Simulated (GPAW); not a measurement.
# BN in line between two W chains: current against bias, fitted and tested on a withheld row

System: BN in line between two W chains, 16 W, 1 B and 1 N in the cell. Cell as run: a = 9.000, b = 9.000, c = 38.625 Å, angles 90.0, 90.0, 90.0°, 18 atoms. From the study “Ballistic transport through BN in line between two W chains, from relaxation to T(E)”.

Method: GPAW LCAO, PAW setups; relaxation of the junction within the symmetry of its start, lead ends held; GPAW LCAO, PAW setups; Landauer transmission from Green's functions with principal layers (ASE), zero bias (GPAW 26.7.0). Settings shared by all rows: DZP basis, PBE, grid spacing 0.18 Å, smearing width 0.1 eV, energies (-2, 2, 0.025) eV, broadening 0.0001 eV, 1×1×2 SCF mesh, 10 k-points along the leads, period 11.25 Å, temperature 300 K. The leads kept an estimated spacing and the cell its length, so the junction may be under some tension or compression. The geometry comes from the orbital basis, which tends to overbind, and kept the symmetry of the start, so a structure of lower symmetry may lie lower. The run had no spin polarisation, so a magnetic state, which chains and small molecules with open shells often have, wasn't tested. Spin-orbit coupling is left out, which matters for the heavy atoms here. The currents use the zero-bias T(E) throughout, which holds only while the bias is small against the distance to the nearest feature.

Current through one cell, from the zero-bias transmission. not self-consistent under bias; the bias window is split evenly.

Computed values, one withheld:

| bias (V) | current (μA) |
| --- | --- |
| 0.1 | 5.08 |
| 0.2 | 10.14 |
| 0.5 | 25.13 |
| 1 | 49.00 |
| 1.5 | ? |
| 2 | 95.20 |

**Question.** Fit the rows given and predict the current at bias = 1.5 V.

**Law.** With a transmission fixed at zero bias and a window split evenly, the current is odd in the bias: the first term is the conductance and the next ones follow the change of the transmission across the window. In symbols, I = c1 V + c3 V³ + c5 V⁵, with current in μA.

**Fit.** Least squares on 5 rows gives c1 = 50.7695, c3 = -2.0957 and c5 = 0.32584.

| bias (V) | computed | fit | computed − fit |
| --- | --- | --- | --- |
| 0.1 | 5.08 | 5.075 | 0.005 |
| 0.2 | 10.14 | 10.137 | 0.003 |
| 0.5 | 25.13 | 25.133 | -0.003 |
| 1 | 49.00 | 49.000 | 0.000 |
| 2 | 95.20 | 95.200 | 0.000 |

In this fit the linear term is a conductance of 0.655 G₀ (G₀ = 77.48 μS).

**Prediction.** At bias = 1.5 V the law predicts 71.556 μA. The computed value is 71.83 μA, 0.274 above the prediction (0.4 % of it). The row lies between fitted rows, so this is an interpolation. The miss is 93 times the rms residual of the fit, 0.003.

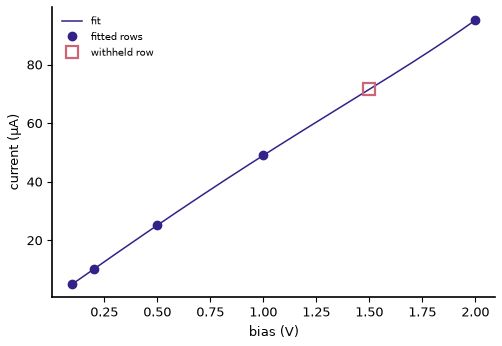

The rows, the fitted law and the withheld row.

Cost of the run (GPAW, transmission, PBE, LCAO, BW16N, 18 atoms, k-mesh 1×1×2, basis dzp, transverse mesh 1×1): 7.7 min of wall time on 1 thread of Arm Neoverse V1, shared host.

[Hosts, paths, dates, database ids (printed as entryN), source tags and the programs' standing remarks are cut or masked in the printed files.]
